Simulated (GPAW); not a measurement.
# Polarising 1T-PdS2 monolayer with a field along the normal

The dipole of the cell at several fields, atoms fixed. What does the strongest field give, and what length does the slope stand for?

How it was computed: GPAW 26.7.0, plane waves (400 eV), PAW setups, PBE, 9×9 mesh, a dipole layer in the vacuum; geometry relaxed without an applied field with GPAW. The cell's area is 10.94 Å², and e/ε0 = 180.95 V Å.

Results, with one row withheld:

```
field (V/Å)  dipole (e Å)
       −0.2       −0.0545
       −0.1       −0.0273
      −0.05       −0.0136
       0.05        0.0136
        0.1        0.0273
        0.2        0.0545
        0.3             ?
```

Q: What is the dipole at 0.3 V/Å?

Worked answer. A line through the 6 points has the slope α = 0.273 e Å per V/Å and the intercept p₀ = 0.0000 e Å (r.m.s. residual 3.1e−05). At 0.3 V/Å it gives p = 0.0000 + 0.273 × 0.3 = 0.0818 e Å; the run gives 0.0818 e Å, so the response stays linear to 0.0 % of the induced part. Dividing by ε0 and the area: α/(ε0 A) = 0.273 × 180.95 / 10.94 = 4.51 Å, against 2.49 Å between the outer nuclei. For a gapped layer this length is t(1 − 1/ε), so it fixes ε only once a thickness t is chosen.

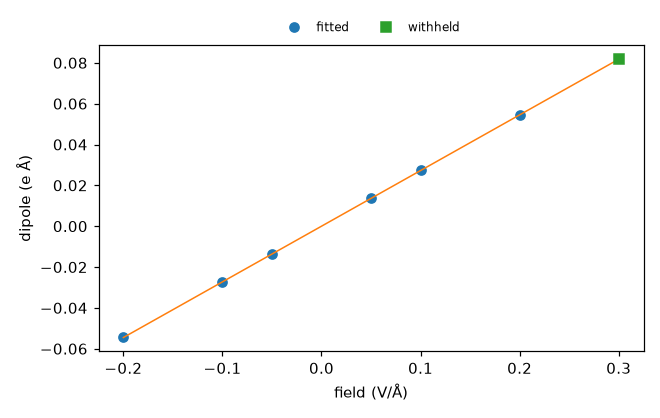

The line and the withheld run.

**Limits.** This is the electronic response alone; ions that move would add to it in polar layers. No run was spin-polarised, so magnetic states weren't tested.

Wall times in the study that this comes from, which may hold more runs than are used here (GPAW, PBE, PdS2, 3 atoms, k-mesh 9×9), all on 1 thread of Arm Neoverse V2, shared host:

| run | cutoff | runs | wall time |
| --- | --- | --- | --- |
| relaxation | 600 eV | 1 | 6.1 min |
| whole script | 400 eV | 8 | 29 s to 2 min each |

[Logs are printed without paths, hosts, clocks, repeated set-up lines and the standing remarks that a program may print on its own settings, such as how far it seeks lower states.]
